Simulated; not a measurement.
# Geometry relaxation of Si$_{2}$H$_{4}$F$_{2}$

- system: Si$_{2}$H$_{4}$F$_{2}$
- method: RKS PBE0/def2-SVP

The input holds or restrains some coordinates. It belongs to a series of runs on one base structure; here: pulled along the bonds that form and break, towards end A. Figures and captions count atoms from 1; the log counts them from 0 in places.

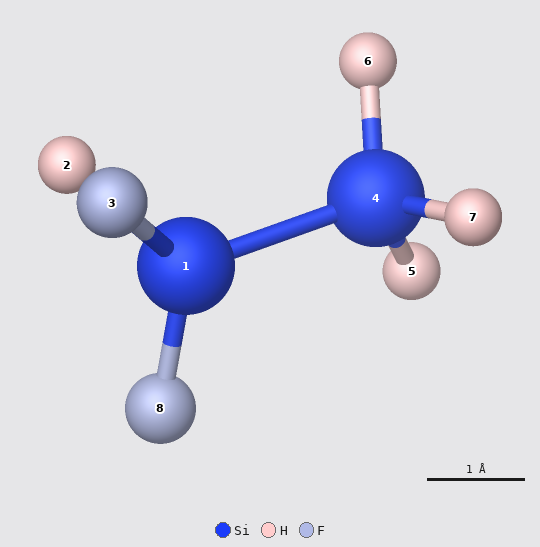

Fig. 1: The structure as given in the input (ball-and-stick view, seen at a tilt; atoms are numbered from 1 in the order of the input). Bond lengths as drawn: F–Si 1.59 to 1.79 Å, H–Si 1.46 to 1.66 Å and Si–Si 2.22 Å.

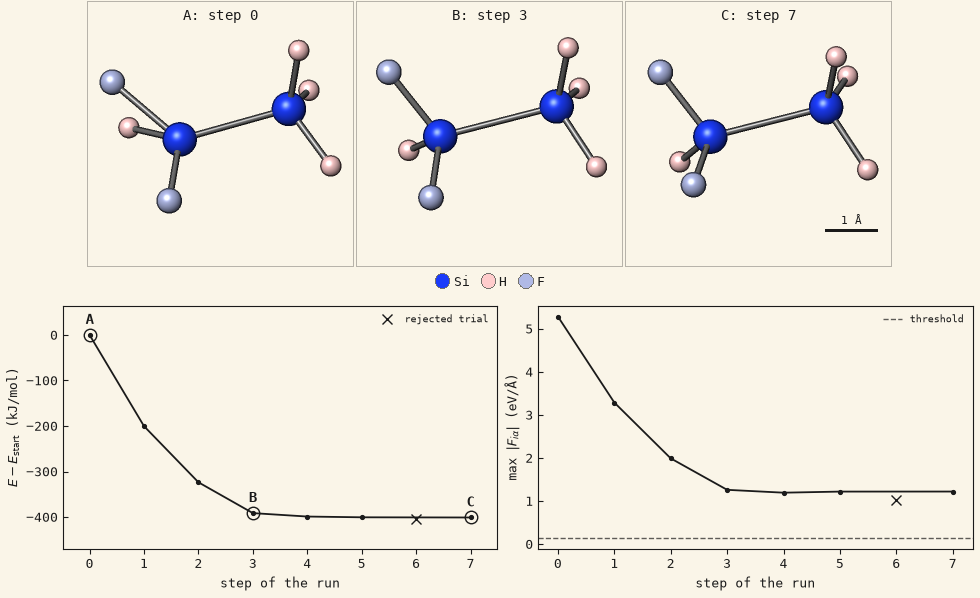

Fig. 2: Frames of the restrained relaxation (ball-and-stick view, seen at a tilt) above the curves, on which the letters mark them (the first geometry is step 0 here and step 1 in the log).

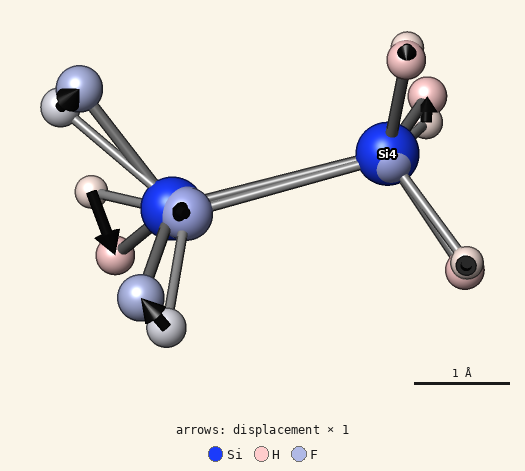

Fig. 3: Start (faint) and end (solid) with the displacements as black arrows, at true length (ball-and-stick view, seen at a tilt). The two geometries are laid on each other by the best rigid fit. The energy falls by 401.0 kJ/mol in 7 geometry steps. Largest force component: 5.3 eV/Å at the start, 1.2 eV/Å at the end. The line search rejected the trial step at point 6 (counted from 0) and went back. The largest move after the best rigid fit is that of H2, 0.72 Å. Largest moves by element: H 0.72 Å, F 0.42 Å, Si 0.23 Å. Distances before and after: Si1–H2 1.660 → 1.451 Å, Si1–F3 1.790 → 1.595 Å, Si1–Si4 2.218 → 2.340 Å, Si4–H6 1.460 → 1.496 Å. Among the angles that change: H2–Si1–F3 43.3° → 90.8°, F3–Si1–F8 122.7° → 109.5°, H2–Si1–F8 122.2° → 112.6°. (Atoms are counted from 1 in the order of the input.)

These pictures come from the run below.

Input file
```yaml
crystal:
  periodic: [false, false, false]
  atoms:
    - { symbol: Si, position_ang: [0.0, 0.0, 0.0] }
    - { symbol: H, position_ang: [0.8854, 0.0, 1.4041] }
    - { symbol: F, position_ang: [1.7331, 0.0, 0.448] }
    - { symbol: Si, position_ang: [-1.0456, 1.8115, -0.7393] }
    - { symbol: H, position_ang: [-2.4302, 1.478, -1.0607] }
    - { symbol: H, position_ang: [-1.0215, 2.8436, 0.2931] }
    - { symbol: H, position_ang: [-0.3743, 2.3069, -1.9374] }
    - { symbol: F, position_ang: [-0.7489, -1.2974, -0.5295] }
basis:
  gaussian: { orbitals: def2-SVP }
hamiltonian:
  xc: pbe0
relax:
  f_tol: 0.15
  max_steps: 25
  restrain:
    - { distance: [1, 2], at: 2.12, k: 30.0 }
    - { distance: [0, 1], at: 1.46, k: 30.0 }
    - { distance: [0, 2], at: 1.59, k: 30.0 }
```

Launch command:
```bash
dft run input.yaml --threads 2 --pin off --max-ram 3072MiB --backend cpu --events-out ev --progress --plain --runs-dir out
```

Output
```
The last accepted step is kept in [file] (removed where the run ends without a failure and the disk answers)
Engine: dft, x86_64-unknown-linux-gnu
Functional definition: PBE0
  parameter a = 0.25
  parameter kappa = 0.804
  parameter beta = 0.06672455060314922
  exchange = (1 - a)*pbe_x(kappa = kappa, mu = beta*pi^2/3) + a*exact_x
  correlation = pbe_c(beta = beta)
839 factors; integrals over basis functions are off by at most 4.6e-4 eV
mean field evaluation 1: about -21228.8703 eV, gradient 3.8e1 eV
mean field evaluation 2: about -21223.6576 eV, gradient 6.9e1 eV
mean field evaluation 4: about -21231.3350 eV, gradient 3.3e0 eV
mean field evaluation 8: about -21231.3554 eV, gradient 3.1e-2 eV
mean field -21231.35542272 eV, -780.2379206555 hartree, gradient 2.8e-5 eV, S^2 0.000000; 0 other end points of the search recorded, 0 dependent functions left out
the calculation of the forces begins
reference -21231.35544790 eV, -780.2379215806 hartree; 25, 25 occupied and 59, 59 virtual orbitals, 839 factors
relax step   1: F+E_penalty+E_count = -21231.35542272 eV  Δ(F+E_penalty+E_count) = +0.000e0 eV  max|allowed force component| = 5.284e0 eV/Å  E_restraint = 11.84010469 eV  max|allowed force component, restraints' pulls added| = 2.441e1 eV/Å  Δτ_max = 0.0000 Å  (25 SCF iters, accepted)
  distance H 1 - F 2 = 1.2778 Å
  distance Si 0 - H 1 = 1.6599 Å
  distance Si 0 - F 2 = 1.7901 Å
these checks for a lower state are left out or cut short: starts, cluster_reference, orbital_swaps, neighbouring_geometries, increment
839 factors; integrals over basis functions are off by at most 4.9e-4 eV
mean field evaluation 16: about -21232.4741 eV, gradient 1.5e1 eV
mean field -21233.43177817 eV, -780.3142253109 hartree, gradient 9.4e-6 eV, S^2 0.000000; 0 other end points of the search recorded, 0 dependent functions left out
the calculation of the forces begins
reference -21233.43180305 eV, -780.3142262250 hartree; 25, 25 occupied and 59, 59 virtual orbitals, 839 factors
relax step   2: F+E_penalty+E_count = -21233.43177817 eV  Δ(F+E_penalty+E_count) = -2.076e0 eV  max|allowed force component| = 3.287e0 eV/Å  E_restraint = 4.06810446 eV  max|allowed force component, restraints' pulls added| = 1.461e1 eV/Å  Δτ_max = 0.1949 Å  (33 SCF iters, accepted)
  distance H 1 - F 2 = 1.6388 Å
  distance Si 0 - H 1 = 1.5476 Å
  distance Si 0 - F 2 = 1.7689 Å
these checks for a lower state are left out or cut short: starts, cluster_reference, orbital_swaps, neighbouring_geometries, increment
839 factors; integrals over basis functions are off by at most 7.5e-4 eV
mean field -21234.71020544 eV, -780.3612066464 hartree, gradient 6.9e-6 eV, S^2 0.000000; 0 other end points of the search recorded, 0 dependent functions left out
the calculation of the forces begins
reference -21234.71022994 eV, -780.3612075468 hartree; 25, 25 occupied and 59, 59 virtual orbitals, 839 factors
relax step   3: F+E_penalty+E_count = -21234.71020544 eV  Δ(F+E_penalty+E_count) = -1.278e0 eV  max|allowed force component| = 1.991e0 eV/Å  E_restraint = 0.54447511 eV  max|allowed force component, restraints' pulls added| = 5.614e0 eV/Å  Δτ_max = 0.1931 Å  (31 SCF iters, accepted)
  distance H 1 - F 2 = 1.9730 Å
  distance Si 0 - H 1 = 1.5107 Å
  distance Si 0 - F 2 = 1.7001 Å
these checks for a lower state are left out or cut short: starts, cluster_reference, orbital_swaps, neighbouring_geometries, increment
839 factors; integrals over basis functions are off by at most 8.3e-4 eV
mean field evaluation 32: about -21235.1742 eV, gradient 9.7e0 eV
mean field -21235.41195390 eV, -780.3869954266 hartree, gradient 2.5e-5 eV, S^2 0.000000; 0 other end points of the search recorded, 0 dependent functions left out
the calculation of the forces begins
reference -21235.41197852 eV, -780.3869963313 hartree; 25, 25 occupied and 59, 59 virtual orbitals, 839 factors
relax step   4: F+E_penalty+E_count = -21235.41195390 eV  Δ(F+E_penalty+E_count) = -7.017e-1 eV  max|allowed force component| = 1.261e0 eV/Å  E_restraint = 0.04317782 eV  max|allowed force component, restraints' pulls added| = 1.336e0 eV/Å  Δτ_max = 0.1909 Å  (26 SCF iters, accepted)
  distance H 1 - F 2 = 2.1618 Å
  distance Si 0 - H 1 = 1.4787 Å
  distance Si 0 - F 2 = 1.6180 Å
these checks for a lower state are left out or cut short: starts, cluster_reference, orbital_swaps, neighbouring_geometries, increment
839 factors; integrals over basis functions are off by at most 8.3e-4 eV
mean field -21235.49008814 eV, -780.3898668069 hartree, gradient 2.3e-5 eV, S^2 0.000000; 0 other end points of the search recorded, 0 dependent functions left out
the calculation of the forces begins
reference -21235.49011277 eV, -780.3898677120 hartree; 25, 25 occupied and 59, 59 virtual orbitals, 839 factors
relax step   5: F+E_penalty+E_count = -21235.49008814 eV  Δ(F+E_penalty+E_count) = -7.813e-2 eV  max|allowed force component| = 1.194e0 eV/Å  E_restraint = 0.03726752 eV  max|allowed force component, restraints' pulls added| = 4.452e-1 eV/Å  Δτ_max = 0.1462 Å  (26 SCF iters, accepted)
  distance H 1 - F 2 = 2.1686 Å
  distance Si 0 - H 1 = 1.4625 Å
  distance Si 0 - F 2 = 1.6006 Å
these checks for a lower state are left out or cut short: starts, cluster_reference, orbital_swaps, neighbouring_geometries, increment
839 factors; integrals over basis functions are off by at most 8.4e-4 eV
mean field -21235.50720810 eV, -780.3904959538 hartree, gradient 2.1e-5 eV, S^2 0.000000; 0 other end points of the search recorded, 0 dependent functions left out
the calculation of the forces begins
reference -21235.50723267 eV, -780.3904968569 hartree; 25, 25 occupied and 59, 59 virtual orbitals, 839 factors
relax step   6: F+E_penalty+E_count = -21235.50720810 eV  Δ(F+E_penalty+E_count) = -1.712e-2 eV  max|allowed force component| = 1.220e0 eV/Å  E_restraint = 0.04041485 eV  max|allowed force component, restraints' pulls added| = 5.244e-2 eV/Å  Δτ_max = 0.1199 Å  (25 SCF iters, accepted)
  distance H 1 - F 2 = 2.1711 Å
  distance Si 0 - H 1 = 1.4527 Å
  distance Si 0 - F 2 = 1.5951 Å
these checks for a lower state are left out or cut short: starts, cluster_reference, orbital_swaps, neighbouring_geometries, increment
839 factors; integrals over basis functions are off by at most 7.7e-4 eV
mean field -21235.55137376 eV, -780.3921190118 hartree, gradient 2.0e-5 eV, S^2 0.000000; 0 other end points of the search recorded, 0 dependent functions left out
the calculation of the forces begins
reference -21235.55139837 eV, -780.3921199164 hartree; 25, 25 occupied and 59, 59 virtual orbitals, 839 factors
relax step   7: F+E_penalty+E_count = -21235.55137376 eV  Δ(F+E_penalty+E_count) = -4.417e-2 eV  max|allowed force component| = 1.026e0 eV/Å  E_restraint = 0.10665548 eV  max|allowed force component, restraints' pulls added| = 1.250e0 eV/Å  Δτ_max = 0.1826 Å  (26 SCF iters, rejected (line search))
  distance H 1 - F 2 = 2.2032 Å
  distance Si 0 - H 1 = 1.4558 Å
  distance Si 0 - F 2 = 1.6032 Å
these checks for a lower state are left out or cut short: starts, cluster_reference, orbital_swaps, neighbouring_geometries, increment
839 factors; integrals over basis functions are off by at most 8.2e-4 eV
mean field evaluation 64: about -21235.5117 eV, gradient 7.5e-5 eV
mean field -21235.51167825 eV, -780.3906602290 hartree, gradient 7.5e-5 eV, S^2 0.000000; 0 other end points of the search recorded, 0 dependent functions left out
the calculation of the forces begins
reference -21235.51170293 eV, -780.3906611360 hartree; 25, 25 occupied and 59, 59 virtual orbitals, 839 factors
relax step   8: F+E_penalty+E_count = -21235.51167825 eV  Δ(F+E_penalty+E_count) = -4.470e-3 eV  max|allowed force component| = 1.221e0 eV/Å  E_restraint = 0.04099335 eV  max|allowed force component, restraints' pulls added| = 6.112e-2 eV/Å  Δτ_max = 0.0638 Å  (23 SCF iters, accepted)
  distance H 1 - F 2 = 2.1713 Å
  distance Si 0 - H 1 = 1.4514 Å
  distance Si 0 - F 2 = 1.5953 Å
839 factors; integrals over basis functions are off by at most 8.2e-4 eV
mean field -21235.51167825 eV, -780.3906602290 hartree, gradient 7.5e-5 eV, S^2 0.000000; 1 other end points of the search recorded, 0 dependent functions left out
the calculation of the forces begins
reference -21235.51170293 eV, -780.3906611360 hartree; 25, 25 occupied and 59, 59 virtual orbitals, 839 factors
Total energy: -21235.51170293 eV, -780.3906611360 hartree
Atom 0 at     0.137957     0.003863     0.180715 Å, force    -0.166339    -0.098134     0.203905 eV/Å
Atom 1 at     0.225099    -0.213621     1.613062 Å, force    -1.076622    -0.240317     0.867646 eV/Å
Atom 2 at     1.724991     0.132521     0.081723 Å, force     1.220707     0.284579    -1.084016 eV/Å
Atom 3 at    -1.005736     1.844195    -0.701562 Å, force    -0.004424     0.054044    -0.034887 eV/Å
Atom 4 at    -2.460202     1.519171    -0.813989 Å, force     0.026659    -0.001295     0.021208 eV/Å
Atom 5 at    -0.822130     3.026729     0.196974 Å, force     0.005570    -0.048933    -0.033769 eV/Å
Atom 6 at    -0.454305     2.147117    -2.057662 Å, force    -0.015075    -0.004518     0.025475 eV/Å
Atom 7 at    -0.347674    -1.317376    -0.620960 Å, force     0.009523     0.054574     0.034438 eV/Å
Dipole moment:    -0.272936     0.282962     0.061074 e Å
```

Trajectory as extended XYZ (Å, eV, eV/Å), 8 frames, from step=1 to step=8
```
8
Properties=species:S:1:pos:R:3:forces:R:3 step=1 energy=-21231.35542
Si    0.0000    0.0000    0.0000    1.0895  -0.0202   5.2837
H     0.8854    0.0000    1.4041   -3.8153  -0.0975   1.2667
F     1.7331    0.0000    0.4480    2.8552  -0.1058  -4.0043
Si   -1.0456    1.8115   -0.7393    0.0700   0.9083  -1.1719
H    -2.4302    1.4780   -1.0607   -0.5853  -0.3020  -0.0763
H    -1.0215    2.8436    0.2931    0.1354   0.3130   0.5263
H    -0.3743    2.3069   -1.9374    0.1633   0.5188  -0.6752
F    -0.7489   -1.2974   -0.5295    0.0873  -1.2148  -1.1491
8
Properties=species:S:1:pos:R:3:forces:R:3 step=2 energy=-21233.43178
Si    0.0478   -0.0166    0.1084    3.0744   0.0896   2.7667
H     0.7268   -0.0038    1.4990   -3.1818  -0.3013   0.9384
F     1.8094   -0.0017    0.2687   -0.4027  -0.1400  -3.2874
Si   -1.0375    1.8143   -0.7493    0.0021   0.2683  -0.1552
H    -2.4355    1.4730   -1.0617   -0.3343  -0.2049  -0.0511
H    -1.0188    2.8462    0.2990    0.0516   0.2929   0.3080
H    -0.3711    2.3170   -1.9505    0.2592   0.2252  -0.5094
F    -0.7231   -1.2857   -0.5353    0.5316  -0.2298  -0.0099
8
Properties=species:S:1:pos:R:3:forces:R:3 step=3 energy=-21234.71020
Si    0.1468   -0.0187    0.1479    1.8930   0.1329   1.0820
H     0.5627   -0.0136    1.6002   -1.9669  -0.3489   0.3506
F     1.8463   -0.0075    0.1018   -1.2999  -0.2246  -1.9910
Si   -1.0349    1.8131   -0.7435    0.3022  -0.1051   0.1335
H    -2.4402    1.4692   -1.0621   -0.1440  -0.2022   0.0075
H    -1.0195    2.8539    0.3044    0.0090   0.2796   0.1954
H    -0.3652    2.3158   -1.9559    0.1708   0.1335  -0.3168
F    -0.6980   -1.2697   -0.5146    1.0358   0.3347   0.5387
8
Properties=species:S:1:pos:R:3:forces:R:3 step=4 energy=-21235.41195
Si    0.1609   -0.0098    0.1752    0.0486  -0.0036   0.3898
H     0.4193   -0.0689    1.6299   -1.1261  -0.2092   0.4648
F     1.7607    0.0411   -0.0618    0.2726  -0.1765  -1.2607
Si   -0.9925    1.8362   -0.7279   -0.0012  -0.1550   0.0745
H    -2.3960    1.4260   -1.0365    0.0262  -0.0093   0.0284
H    -1.0086    2.9062    0.3085    0.0134   0.0998   0.0231
H    -0.3395    2.3354   -1.9694    0.0696   0.0047  -0.0465
F    -0.6063   -1.3236   -0.4398    0.6968   0.4491   0.3267
8
Properties=species:S:1:pos:R:3:forces:R:3 step=5 energy=-21235.49009
Si    0.1410    0.0043    0.1724    0.0415  -0.0749   0.4051
H     0.3206   -0.1087    1.6194   -1.0749  -0.1347   0.7333
F     1.7291    0.0480   -0.0221    0.9640   0.0959  -1.1943
Si   -0.9923    1.8477   -0.7218   -0.0296  -0.0508   0.0279
H    -2.4113    1.4401   -0.9367   -0.0374   0.0329  -0.0117
H    -0.9331    2.9602    0.2694    0.0048   0.0435   0.0246
H    -0.3841    2.2918   -2.0076    0.0291  -0.0311  -0.0451
F    -0.4719   -1.3409   -0.4948    0.1025   0.1193   0.0603
8
Properties=species:S:1:pos:R:3:forces:R:3 step=6 energy=-21235.50721
Si    0.1438    0.0068    0.1732   -0.1656  -0.0286   0.2815
H     0.2392   -0.1715    1.6117   -1.0673  -0.1841   0.8626
F     1.7320    0.0988    0.0585    1.2198   0.2143  -1.1205
Si   -0.9963    1.8446   -0.7181   -0.0147   0.0156   0.0389
H    -2.4405    1.4843   -0.8395   -0.0005   0.0113  -0.0113
H    -0.8503    2.9935    0.2254    0.0107   0.0146  -0.0208
H    -0.4428    2.2098   -2.0550    0.0006  -0.0210  -0.0076
F    -0.3872   -1.3236   -0.5779    0.0171  -0.0220  -0.0228
8
Properties=species:S:1:pos:R:3:forces:R:3 step=7 energy=-21235.55137 accepted=F
Si    0.1274   -0.0045    0.1877    0.0659  -0.2901  -0.0337
H     0.1427   -0.3000    1.6131   -1.0260  -0.2994   0.6659
F     1.7160    0.2090    0.1572    0.9238   0.2787  -0.8975
Si   -1.0022    1.8470   -0.6916   -0.0582   0.1875  -0.0989
H    -2.4738    1.5475   -0.7067    0.1391   0.0683   0.0048
H    -0.7331    3.0856    0.1301   -0.0481  -0.2884  -0.1324
H    -0.5154    2.0672   -2.1000   -0.0836  -0.0424   0.2133
F    -0.2636   -1.3092   -0.7115    0.0871   0.3860   0.2784
8
Properties=species:S:1:pos:R:3:forces:R:3 step=8 energy=-21235.51168
Si    0.1380    0.0039    0.1807   -0.1663  -0.0981   0.2039
H     0.2251   -0.2136    1.6131   -1.0766  -0.2403   0.8676
F     1.7250    0.1325    0.0817    1.2207   0.2846  -1.0840
Si   -1.0057    1.8442   -0.7016   -0.0044   0.0540  -0.0349
H    -2.4602    1.5192   -0.8140    0.0267  -0.0013   0.0212
H    -0.8221    3.0267    0.1970    0.0056  -0.0489  -0.0338
H    -0.4543    2.1471   -2.0577   -0.0151  -0.0045   0.0255
F    -0.3477   -1.3174   -0.6210    0.0095   0.0546   0.0344
```

Results in brief

- outcome: converged under the restraints of the input
- total energy: −21235.5117 eV
- mean-field energy: −21235.5117 eV
- largest force (length of the vector) at the end, held atoms and coordinates included: 1.657 eV/Å
- hardware: 2 threads of AMD EPYC (Zen 3), 24 GiB of memory available, shared host
- wall time: 11 s (CPU time 21 s)
- peak memory: 0.18 GiB
